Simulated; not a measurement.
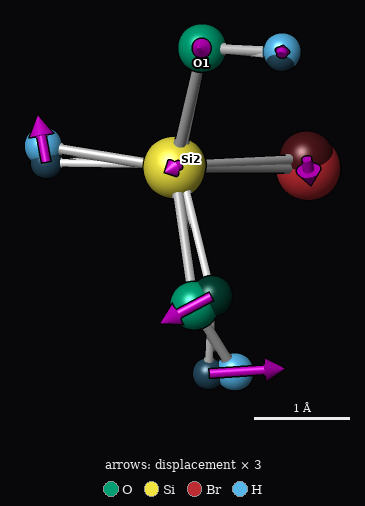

A relaxation of SiH3O2Br (coarse preliminary run). The starting structure is drawn faded, the final one solid; purple arrows show the displacements, 3 times their true length. The two geometries are superimposed by the best rigid fit.

A ball-and-stick model, seen from a free direction.

The start comes from a force field.

All numbers below come from RKS PBE-D4/def2-SVP. Set-up: force threshold 0.03 eV/Å; at most 200 steps.

### What happened in the run?

The energy falls by 0.285 eV in 9 accepted moves (11 points after the start). The largest force component goes from 2.3 to 0.018 eV/Å. The line search rejected the trial steps at points 6, 10 of the run, counted from 0. The atom that moves furthest after the best rigid fit is an H atom (0.28 Å). By element the largest moves are H 0.28 Å, O 0.21 Å, Br 0.13 Å, Si 0.08 Å. Among the contacts that change: Br–Si 2.123 → 2.257 Å, O–Si 1.604 → 1.658 Å, H–O 1.013 → 0.974 Å, O–Si 1.648 → 1.668 Å. Bond angles that change, for instance: O–Si–H 109.5° → 105.3°, O–Si–H 111.4° → 114.3°, Br–Si–H 110.9° → 108.2°. Among other motions, groups turn about O–Si by about 35°.

The run behind this (7 atoms in its input) took 15 s of wall time on 2 threads (processor not recorded). The program was a development build.
